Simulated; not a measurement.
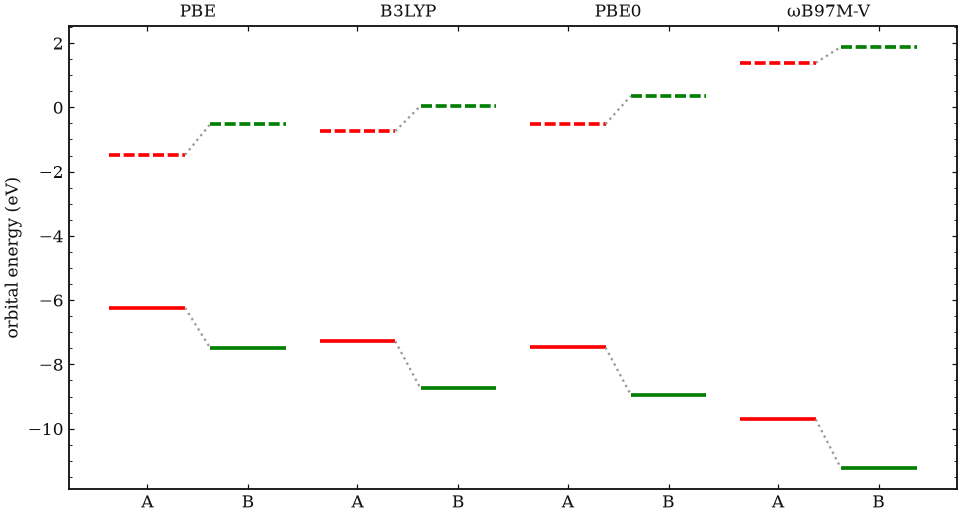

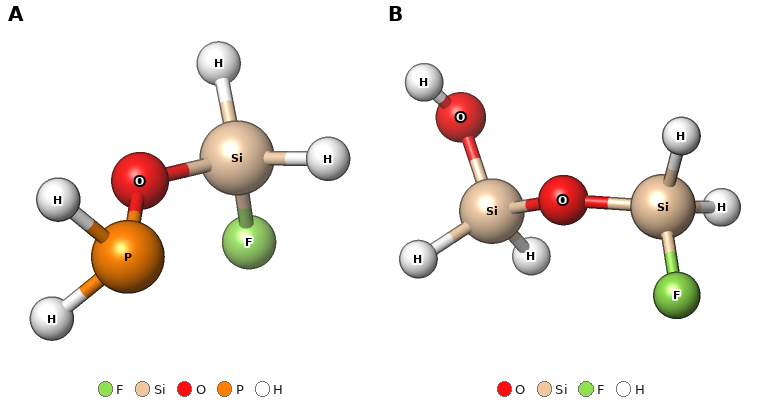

One change: A, SiPH₄OF (SMILES F[SiH2]OP), becomes B, Si₂H₅O₂F (SMILES O[SiH2]O[SiH2]F). PH₂ on O is replaced by SiH₃O (bound through Si). HOMO (solid) and LUMO (dashed) computed in def2-TZVPP at PBE0-D4/def2-TZVP geometries, both minima by their frequencies, gas phase. Empty levels above zero depend strongly on the basis.

What does the change do to HOMO and LUMO?

PBE: the HOMO falls by 1.25 eV, the LUMO rises by 0.96 eV, and the separation goes from 4.76 to 6.98 eV. B3LYP: the HOMO falls by 1.47 eV, the LUMO rises by 0.79 eV, and the separation goes from 6.54 to 8.80 eV. PBE0: the HOMO falls by 1.47 eV, the LUMO rises by 0.88 eV, and the separation goes from 6.95 to 9.30 eV. ωB97M-V: the HOMO falls by 1.52 eV, the LUMO rises by 0.49 eV, and the separation goes from 11.10 to 13.11 eV.

Do the functionals agree on the effect?

They agree on the direction for both levels; the HOMO shift lies between −1.52 and −1.25 eV and the LUMO shift between 0.49 and 0.96 eV, while the separations themselves differ by up to 6.3 eV between functionals.

Known limits of this run: one conformer of each flexible molecule.
